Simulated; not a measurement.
# Single-point calculation of LuSeI

The run: single-point calculation of LuSeI (slab, 3 atoms in the cell). Method and program: DFT, PBE, dispersion d3bj, plane waves, PAW, no spin polarisation.

Figures and captions count atoms from 1; the log counts them from 0 in places.

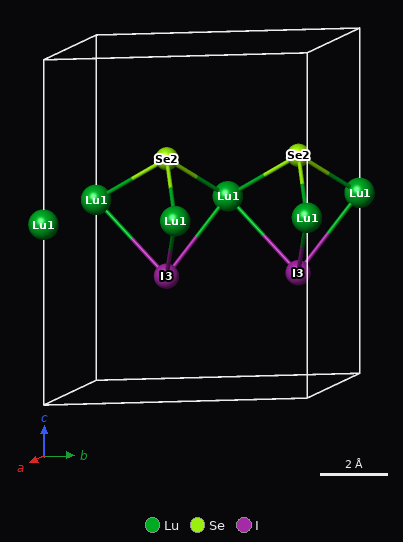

Figure 1. The structure as given in the input (ball-and-stick view of the 1 × 2 repeat of the cell, with the vacuum cut short, seen slightly off an axis; atoms are numbered from 1 in the order of the input).

**Input**
```yaml
crystal:
  lattice:
    - [4.0588158507, 0.0, 0.0]
    - [-2.0294079254, 3.4461153294, 0.0]
    - [0.0, 0.0, 32.0]
  atoms:
    - { symbol: Lu, position: [-0.0009378669, -0.0018757337, 0.5075217884] }
    - { symbol: Se, position: [0.3347821959, 0.6695643919, 0.5525824172] }
    - { symbol: I, position: [0.3328223376, 0.6656446753, 0.4398957945] }
  periodic: [true, true, false]
basis:
  ecutwfc: 420
  xc_grid: 3
kpoints:
  mp_grid: { grid: [9, 9, 1] }
hamiltonian:
  xc: pbe
  dispersion: d3bj
scf:
  occupations: { method: gaussian, width: 0.02 }
output:
  forces: true
  eigenvalues: true
  stress: true
```

Hardware: 2 threads of Arm Neoverse N1, 24 GiB of memory available, shared host.

Command:
```bash
dft run input.yaml --threads 2 --pin off --max-ram 5632MiB --backend cpu --events-out ev --progress --plain --runs-dir out
```

**Output**
```
Engine: dft, aarch64-unknown-linux-gnu
Pseudopotentials: kind: paw
Pseudopotential: Lu, paw, valence charge 25, recommended cutoff 420 eV (normal), Lu.paw
Pseudopotential: Se, paw, valence charge 16, recommended cutoff 420 eV (normal), Se.paw
Pseudopotential: I, paw, valence charge 17, recommended cutoff 420 eV (normal), I.paw
Functional definition: PBE
  parameter kappa = 0.804
  parameter beta = 0.06672455060314922
  exchange = pbe_x(kappa = kappa, mu = beta*pi^2/3)
  correlation = pbe_c(beta = beta)
Crystal: 3 atoms, lattice volume = 447.589 Å³
Basis set: ecut = 420 eV, 8783 PW (Γ), exchange–correlation on 90×81×648 points (27 copies of the dense FFT grid, shifted against one another)
Bands: 35, of which v1, the nominal top of the filled ones, is band 29 counted from 1 (28 counted from 0)
Symmetry: 2 space group operations
Space group: Cm (ITA 8), of the structure as read, at distance tolerance 7.6e-5 Å
k-points: 25 of 81 (time reversal used)
Non-local potential: Lu, projectors of the file, l = 0: 3, l = 1: 2, l = 2: 2, l = 3: 3
Non-local potential: Se, projectors of the file, l = 0: 2, l = 1: 2, l = 2: 3, l = 3: 1
Non-local potential: I, projectors of the file, l = 0: 2, l = 1: 2, l = 2: 2, l = 3: 2
PAW form: soft (Blöchl's): semilocal exchange-correlation on the pseudo side does not see the compensation charge
PAW one-centre angular grid: Lu, 590 points (default); XC on 64 Gauss nodes
PAW one-centre angular grid: Se, 590 points (default); XC on 64 Gauss nodes
PAW one-centre angular grid: I, 590 points (default); XC on 64 Gauss nodes
Initial density: superposition of atomic densities (neutral atoms: chi_scale 0, normalization atom), corrected by the library's trained network
Initial wavefunctions: pseudopotential atomic-orbital guess
Functional: x = pbe(κ = 0.804, μ = 0.2195149727645171), c = pbe(β = 0.06672455060314922)
SCF iter   1: F=—  HF=-27719.369110 eV  |F-HF|=—  |Δ(HF+E_count)|=         —  Δρ=1.03e-3  dr2=1.64e-2  ethr=1.77e-3  ⟨swp⟩=13.2  Hψ=5443  notcnv=0
preconditioner: auto → Resta (q_TF=auto, 1.941 Å⁻¹)  ε∞=2.2  [insulator: Δε(μ)=2.315 eV  Ē_g=8.799 eV  σ=0.020 eV  W_gap=1.00  n_scr=60 (ndim 8)  ℏωp=9.6 eV  f_vac=0.773  D(μ)=0.00/eV (n_scr^D=0)  ε∞_Penn≈2.2  vacuum switching on, ρ_ref=5.6e-3 e/Å³]
SCF iter   2: F=—  HF=-27719.369813 eV  |F-HF|=—  |Δ(HF+E_count)|=   7.03e-4  Δρ=5.33e-4  dr2=2.00e-3  ethr=2.82e-5  ⟨swp⟩=5.4  Hψ=2482  notcnv=0  defer=38
SCF iter   3: F=—  HF=-27719.370191 eV  |F-HF|=—  |Δ(HF+E_count)|=   3.78e-4  Δρ=2.80e-4  dr2=6.31e-4  ethr=3.46e-6  ⟨swp⟩=3.2  Hψ=1923  notcnv=0  defer=38
SCF iter   4: F=—  HF=-27719.370519 eV  |F-HF|=—  |Δ(HF+E_count)|=   3.28e-4  Δρ=1.17e-4  dr2=8.71e-5  ethr=1.09e-6  ⟨swp⟩=2.9  Hψ=1648  notcnv=0  defer=38
SCF iter   5: F=—  HF=-27719.370733 eV  |F-HF|=—  |Δ(HF+E_count)|=   2.14e-4  Δρ=3.29e-5  dr2=6.53e-6  ethr=1.50e-7  ⟨swp⟩=3.0  Hψ=1521  notcnv=0  defer=38
SCF iter   6: F=—  HF=-27719.370736 eV  |F-HF|=—  |Δ(HF+E_count)|=   3.40e-6  Δρ=1.57e-5  dr2=2.10e-6  ethr=1.13e-8  ⟨swp⟩=2.5  Hψ=1568  notcnv=0  defer=38
SCF iter   7: F=—  HF=-27719.370736 eV  |F-HF|=—  |Δ(HF+E_count)|=   2.79e-9  Δρ=6.92e-6  dr2=3.59e-7  ethr=3.62e-9  ⟨swp⟩=2.9  Hψ=1668  notcnv=0  defer=38
SCF iter   8: F=-27719.370737 eV  HF=-27719.370736 eV  |F-HF|=3.16e-8  |Δ(HF+E_count)|=   1.94e-7  Δρ=1.94e-6  dr2=1.67e-8  ethr=1.72e-10  ⟨swp⟩=19.0  Hψ=5880  notcnv=0
SCF 1 converged in 8 iterations: F = -27719.370737 eV  dr2 = 1.67e-8
  greatest PAW one-centre occupation: 1.000 electrons in one spin orbital (limit 2), on the Se atom at site 1 (counted from 0), in its partial waves of l = 2
```

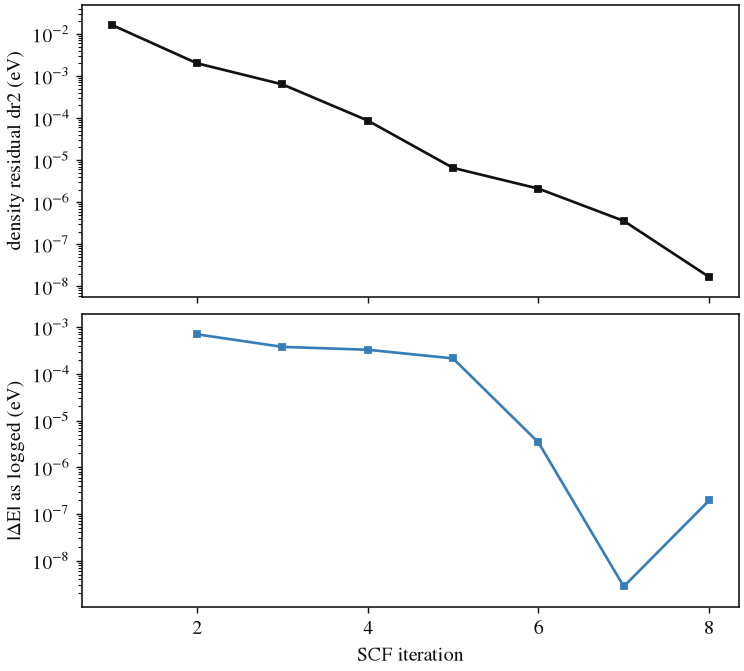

Figure 2. Convergence of the self-consistent field: density residual dr2 and size of the energy change against the SCF iteration. The residual falls at every step.

```
SCF converged after 8 iterations
Free energy (F): -27719.370737 eV
Harris-Foulkes:  -27719.370736 eV  (|F-HF|=3.16e-8)
Internal energy: -27719.370737 eV  (E = F + TS)
E sigma→0 (E₀):  -27719.370737 eV
Fermi energy:    -5.253504 eV
--- Per-component energies (eV) ---
  E_band       = -1652.710195
  E_kinetic    = 725.425542
  E_local      = -149280.788382  (includes V_loc(G=0)·N_el)
  E_nonlocal   = -110.510040
  E_hartree    = 73671.048852
  E_xc         = -450.949698
  E_vxc        = -485.638346  (∫ρ·V_xc dr)
  E_paw        = -14101.031688  (= ΣΔE_a)
  E_vpaw       = 156.712506  (= ΣTr[D̂ρ^β])
  E_aug_tail   = -0.000560  (compensation charges beyond the density's cutoff)
  E_ewald      = 61828.144864
  E_disp       = -0.709627  (pairwise vdW)
  E_smearing   = -0.000000  (= −TS)
  E_closure    = 0.000000  (closes the sum)
  Σ components = -27719.370737   (vs F -27719.370737, Δ=0.00e0)
--- Forces (eV/Å), atoms counted from 1 ---
  atom   1  Lu     0.00000000    -0.00080315    -0.00091755
  atom   2  Se    -0.00000000     0.00247930     0.00199698
  atom   3  I      0.00000000    -0.00167719    -0.00104725
  max |Σ_I F_I| component: 3.22e-5 eV/Å
--- 2D stress c σ (N/m, compression-positive) ---
       -0.959720      -0.000000      -0.000000
       -0.000000      -0.377085       0.000000
        0.000000       0.000000       0.000000
  P = ½ c Tr σ = -0.6684 N/m
--- Band table (eV; the first three rows and the last of 25) ---
  k-point 0: bands = ["-61.7040", "-51.8989", "-51.8984", "-51.8827", "-51.8809", "-51.8745", "-50.4187", "-50.4178", "-50.4132", "-50.4102", "-50.4089", "-32.3959", "-32.3609", "-32.3577", "-18.5942", "-17.4942", "-10.4809", "-10.4578", "-10.4562", "-10.4366", "-10.4239", "-10.4231", "-10.4217", "-9.6581", "-7.1683", "-7.0661", "-7.0235", "-6.6074", "-6.5168", "-2.7586", "-2.3625 (-2.3625°)", "-2.3255 (-2.3255°)", "-2.1800 (-2.1800°)", "-1.0567", "-0.9491"]
  k-point 1: bands = ["-61.7038", "-51.8988", "-51.8984", "-51.8827", "-51.8809", "-51.8745", "-50.4187", "-50.4176", "-50.4132", "-50.4102", "-50.4088", "-32.3937", "-32.3727", "-32.3606", "-18.5254", "-17.4529", "-10.4775", "-10.4551", "-10.4549", "-10.4351", "-10.4269", "-10.4264", "-10.4226", "-9.5638", "-7.5337", "-7.1591", "-7.0261", "-6.7868", "-6.7371", "-2.7130", "-2.2690 (-2.2690°)", "-2.2591 (-2.2591°)", "-2.1025 (-2.1025°)", "-1.1499", "-0.8793"]
  k-point 2: bands = ["-61.7031", "-51.8988", "-51.8983", "-51.8827", "-51.8808", "-51.8744", "-50.4188", "-50.4172", "-50.4132", "-50.4103", "-50.4085", "-32.4056", "-32.3851", "-32.3679", "-18.3446", "-17.3449", "-10.4705", "-10.4494", "-10.4489", "-10.4364", "-10.4350", "-10.4256", "-10.4248", "-9.3330", "-8.4434", "-7.5544", "-7.2233", "-6.9468", "-6.7765", "-3.3897", "-2.2651", "-2.0789", "-1.2234 (-1.2234°)", "-0.8956", "-0.4785"]
  k-point 24: bands = ["-61.7021", "-51.8986", "-51.8982", "-51.8826", "-51.8809", "-51.8744", "-50.4179", "-50.4174", "-50.4134", "-50.4102", "-50.4084", "-32.4317", "-32.3952", "-32.3765", "-18.0580", "-17.1738", "-10.4685", "-10.4483", "-10.4388", "-10.4353", "-10.4338", "-10.4282", "-10.4205", "-9.3836", "-8.8264", "-8.2984", "-7.9539", "-7.2382", "-6.5391", "-3.8548", "-2.0093", "-1.4195", "-0.8797", "-0.4788", "-0.1602"]
  ° read free of the cell's end (the report's vacuum.weakly_bound_levels)
```

**Key numbers**

| quantity | value |
| --- | --- |
| outcome | converged |
| electrons treated | 58 |
| free energy | −27719.3707 eV |
| Fermi energy | −5.254 eV |
| gap on the k-point mesh | 2.34 eV |
| largest force (length of the vector) | 0.003 eV/Å |
| wall time | 35 s (CPU time 70 s) |
| peak memory | 0.87 GiB |

**Notes**

Settings chosen away from the usual ones: basis.xc_grid set to 3.
